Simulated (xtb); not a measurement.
# doublet C3H7ClGe+: levels of theory compared

Aim: a comparison of 3 runs (GFN2-xTB, GFN0-xTB, GFN1-xTB) of doublet C3H7ClGe+. 

The calculation is run with xtb 6.7.1.

### Step 1. The molecule

C3H7ClGe+ has 12 atoms, charge +1, and is taken as a doublet. As SMILES of the parent species, `C=C[CH](Cl)[GeH3]`. Geometry: a GFN2-xTB relaxation, a rough one for these elements and not checked as a minimum. This is one conformer, not always the lowest. That shape belongs to the parent species and isn't relaxed for this state.

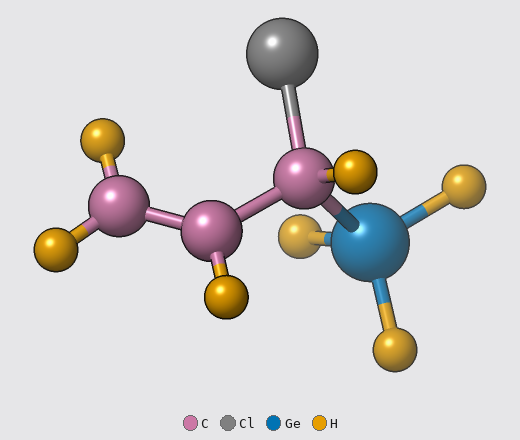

Viewed from a chosen angle; carbon pink, chlorine grey, germanium blue, hydrogen amber.

### Step 2. Energy and gradient at GFN2-xTB (run 1)

geom.xyz reads:

```xyz
12

C     -1.94902000     0.56087000    -0.24137000
C     -1.10260000    -0.34130000     0.22133000
C      0.23717000    -0.08000000     0.79729000
Cl     0.46803000     1.61346000     1.30720000
Ge     1.70579000    -0.34870000    -0.52253000
H     -2.89606000     0.27808000    -0.66661000
H     -1.73469000     1.61488000    -0.19704000
H     -1.33941000    -1.39797000     0.17013000
H      0.38693000    -0.68960000     1.69017000
H      1.52157000     0.63582000    -1.62442000
H      1.68797000    -1.73735000    -1.08784000
H      3.01433000    -0.10819000     0.15370000
```

Run with:

```sh
xtb geom.xyz --grad --json --chrg 1 --uhf 1 > out.txt
```

Log:

```text
* xtb version 6.7.1
[...]
          :  # basis functions                  39          :
[...]
          :  # electrons                        29          :
[...]
          :  Hamiltonian                  GFN2-xTB          :
[...]
          :  net charge                          1          :
          :  unpaired electrons                  1          :
[...]
   *** convergence criteria satisfied after 27 iterations ***
[...]
         ::                     SUMMARY                     ::
         :::::::::::::::::::::::::::::::::::::::::::::::::::::
         :: total energy             -15.925656083587 Eh    ::
         :: gradient norm              0.077741868036 Eh/a0 ::
         :: HOMO-LUMO gap              4.766840853822 eV    ::
         ::.................................................::
         :: SCC energy               -16.097516352483 Eh    ::
         :: -> isotropic ES            0.088041705919 Eh    ::
         :: -> anisotropic ES         -0.011872127091 Eh    ::
         :: -> anisotropic XC          0.007649248101 Eh    ::
         :: -> dispersion             -0.007226804795 Eh    ::
         :: repulsion energy           0.171860268896 Eh    ::
         :: add. restraining           0.000000000000 Eh    ::
         :: total charge               1.000000000849 e     ::
         :::::::::::::::::::::::::::::::::::::::::::::::::::::
[...]
        15        1.0000           -0.5966482             -16.2356 (HOMO)
        16                         -0.4214701             -11.4688 (LUMO)
[...]
     #   Z          covCN         q      C6AA      α(0)
     1   6 C        2.837    -0.035    28.851     8.802
     2   6 C        2.933    -0.003    28.110     8.695
     3   6 C        3.676     0.030    20.296     6.455
     4  17 Cl       1.115     0.100    96.259    15.010
     5  32 Ge       3.923     0.131   168.948    23.325
     6   1 H        0.926     0.133     1.512     1.923
     7   1 H        0.926     0.118     1.627     1.995
     8   1 H        0.925     0.119     1.624     1.993
     9   1 H        0.925     0.150     1.390     1.844
    10   1 H        0.940     0.069     2.093     2.262
    11   1 H        0.938     0.104     1.743     2.064
    12   1 H        0.939     0.083     1.943     2.179
[...]
     #   Z sym  total        # sym  WBO       # sym  WBO       # sym  WBO
 ---------------------------------------------------------------------------
     1   6 C    3.885 --     2 C    1.734     7 H    0.958     6 H    0.957
                             4 Cl   0.110
     2   6 C    3.970 --     1 C    1.734     3 C    1.141     8 H    0.938
     3   6 C    3.878 --     2 C    1.141     4 Cl   1.071     9 H    0.915
                             5 Ge   0.592
     4  17 Cl   1.477 --     3 C    1.071     5 Ge   0.152     1 C    0.110
     5  32 Ge   3.334 --    10 H    0.845    12 H    0.833    11 H    0.797
                             3 C    0.592     4 Cl   0.152
     6   1 H    0.982 --     1 C    0.957
     7   1 H    0.986 --     1 C    0.958
     8   1 H    0.986 --     2 C    0.938
     9   1 H    0.977 --     3 C    0.915
    10   1 H    0.995 --     5 Ge   0.845
[...]
molecular dipole:
                 x           y           z       tot (Debye)
 q only:        0.358      -0.175       0.082
   full:        0.177       0.200       0.584       1.633
molecular quadrupole (traceless):
[...]
          | TOTAL ENERGY              -15.925656083587 Eh   |
          | GRADIENT NORM               0.077741868036 Eh/α |
          | HOMO-LUMO GAP               4.766840853822 eV   |
           -------------------------------------------------
[...]
```

Standard error:

```text
normal termination of xtb
```

Wall time 0.05 s (1 thread of Intel Xeon Platinum 8259CL at 2.50GHz (Skylake/Cascade Lake), shared host).

### Step 3. Energy and forces at GFN0-xTB (run 2)

input.xyz reads:

```xyz
12
start
C     -1.94902     0.56087    -0.24137
C     -1.10260    -0.34130     0.22133
C      0.23717    -0.08000     0.79729
Cl     0.46803     1.61346     1.30720
Ge     1.70579    -0.34870    -0.52253
H     -2.89606     0.27808    -0.66661
H     -1.73469     1.61488    -0.19704
H     -1.33941    -1.39797     0.17013
H      0.38693    -0.68960     1.69017
H      1.52157     0.63582    -1.62442
H      1.68797    -1.73735    -1.08784
H      3.01433    -0.10819     0.15370
```

Run with:

```sh
xtb input.xyz --chrg 1 -u 1 --gfn0 --grad --json | tee run.log
```

Log, shortened:

```text
* xtb version 6.7.1
[...]
[WARNING] Please study the warnings concerning your input carefully
-1- prog_main_parseArguments: The use of '--gfn0' is discouraged, please use '--gfn 0' next time
########################################################################
[...]
          :  # basis functions                  46          :
[...]
          :  # electrons                        29          :
[...]
 Zeroth order Hamiltonian       ...        0 min,  0.000 sec ( 11.028%)
[...]
         ::                     SUMMARY                     ::
         :::::::::::::::::::::::::::::::::::::::::::::::::::::
         :: total energy             -14.822044425047 Eh    ::
         :: gradient norm              0.060193973480 Eh/a0 ::
         :: HOMO-LUMO gap              4.405032398208 eV    ::
         ::.................................................::
         :: H0 energy                -16.267829676566 Eh    ::
         :: repulsion energy           0.188650824325 Eh    ::
         :: electrostat energy         1.260252904955 Eh    ::
         :: -> Gsolv                   0.000000000000 Eh    ::
         ::    -> Gsasa                0.000000000000 Eh    ::
         ::    -> Gshift               0.000000000000 Eh    ::
         :: dispersion energy         -0.003118477761 Eh    ::
         :: short-range corr.          0.000000000000 Eh    ::
         :: add. restraining           0.000000000000 Eh    ::
         :: total charge               1.000000000000 e     ::
         :::::::::::::::::::::::::::::::::::::::::::::::::::::
[...]
        15        1.0000           -0.4141113             -11.2685 (HOMO)
        16                         -0.2522294              -6.8635 (LUMO)
[...]
          | TOTAL ENERGY              -14.822044425047 Eh   |
          | GRADIENT NORM               0.060193973480 Eh/α |
          | HOMO-LUMO GAP               4.405032398208 eV   |
           -------------------------------------------------
[...]
```

Standard error:

```text
normal termination of xtb
```

It took 0.042 s on 1 thread of Intel Xeon Platinum 8259CL at 2.50GHz (Skylake/Cascade Lake), shared host.

### Step 4. Energy and forces at GFN1-xTB (run 3)

in.coord reads:

```
$coord angs
    -1.9490200     0.5608700    -0.2413700  C
    -1.1026000    -0.3413000     0.2213300  C
     0.2371700    -0.0800000     0.7972900  C
     0.4680300     1.6134600     1.3072000  Cl
     1.7057900    -0.3487000    -0.5225300  Ge
    -2.8960600     0.2780800    -0.6666100  H
    -1.7346900     1.6148800    -0.1970400  H
    -1.3394100    -1.3979700     0.1701300  H
     0.3869300    -0.6896000     1.6901700  H
     1.5215700     0.6358200    -1.6244200  H
     1.6879700    -1.7373500    -1.0878400  H
     3.0143300    -0.1081900     0.1537000  H
$end
```

Run with:

```sh
xtb in.coord --chrg 1 --uhf 1 --json --grad --gfn 1 -P 1 > xtb.out 2> xtb.err
```

Log:

```text
* xtb version 6.7.1
[...]
          :  # basis functions                  46          :
[...]
          :  # electrons                        29          :
[...]
          :  Hamiltonian                  GFN1-xTB          :
[...]
          :  net charge                          1          :
          :  unpaired electrons                  1          :
[...]
   *** convergence criteria satisfied after 12 iterations ***
[...]
         ::                     SUMMARY                     ::
         :::::::::::::::::::::::::::::::::::::::::::::::::::::
         :: total energy             -15.469709612411 Eh    ::
         :: gradient norm              0.083953081925 Eh/a0 ::
         :: HOMO-LUMO gap              4.518656920322 eV    ::
         ::.................................................::
         :: SCC energy               -15.638235609614 Eh    ::
         :: -> electrostatic           0.118404939346 Eh    ::
         :: repulsion energy           0.173411733984 Eh    ::
         :: dispersion energy         -0.004885736781 Eh    ::
         :: halogen bond corr.         0.000000000000 Eh    ::
         :: add. restraining           0.000000000000 Eh    ::
         :: total charge               1.000000000003 e     ::
         :::::::::::::::::::::::::::::::::::::::::::::::::::::
[...]
        15        1.0000           -0.6195807             -16.8596 (HOMO)
        16                         -0.4535231             -12.3410 (LUMO)
[...]
     #   Z sym  total        # sym  WBO       # sym  WBO       # sym  WBO
 ---------------------------------------------------------------------------
     1   6 C    3.906 --     2 C    1.735     7 H    0.968     6 H    0.965
     2   6 C    3.978 --     1 C    1.735     3 C    1.155     8 H    0.942
     3   6 C    3.862 --     2 C    1.155     4 Cl   1.078     9 H    0.930
                             5 Ge   0.562
     4  17 Cl   1.582 --     3 C    1.078     5 Ge   0.294
     5  32 Ge   3.679 --    10 H    0.896    12 H    0.889    11 H    0.864
                             3 C    0.562     4 Cl   0.294
     6   1 H    0.993 --     1 C    0.965
     7   1 H    1.006 --     1 C    0.968
     8   1 H    0.992 --     2 C    0.942
     9   1 H    0.998 --     3 C    0.930
    10   1 H    0.996 --     5 Ge   0.896
    11   1 H    0.994 --     5 Ge   0.864
[...]
          | TOTAL ENERGY              -15.469709612411 Eh   |
          | GRADIENT NORM               0.083953081925 Eh/α |
          | HOMO-LUMO GAP               4.518656920322 eV   |
           -------------------------------------------------
[...]
```

Standard error:

```text
normal termination of xtb
```

Wall time 0.046 s (1 thread of Intel Xeon Platinum 8259CL at 2.50GHz (Skylake/Cascade Lake), shared host).

### Step 5. The series

```
run     level  energy (Eh)  HOMO energy (eV)  LUMO energy (eV)  dispersion energy (kJ/mol)  wall time
  1  GFN2-xTB   -15.925656            -16.24            -11.47                      -18.97     0.05 s
  2  GFN0-xTB   -14.822044            -11.27             -6.86                       -8.19    0.042 s
  3  GFN1-xTB   -15.469710            -16.86            -12.34                      -12.83    0.046 s
```

### Step 6. Summary of results

| quantity | value |
| --- | --- |
| run 3: total energy | -15.46971 Eh |
| run 3: HOMO energy (partly filled) | -16.86 eV |
| run 3: LUMO energy | -12.34 eV |
| run 3: dispersion energy | -12.83 kJ/mol |
| run 3: largest force on an atom | 2.924 eV/Å |

What this shows: Force-field and semi-empirical energies have zeros of their own, so their totals don't compare. All runs together took 0.14 s, the longest 0.05 s.
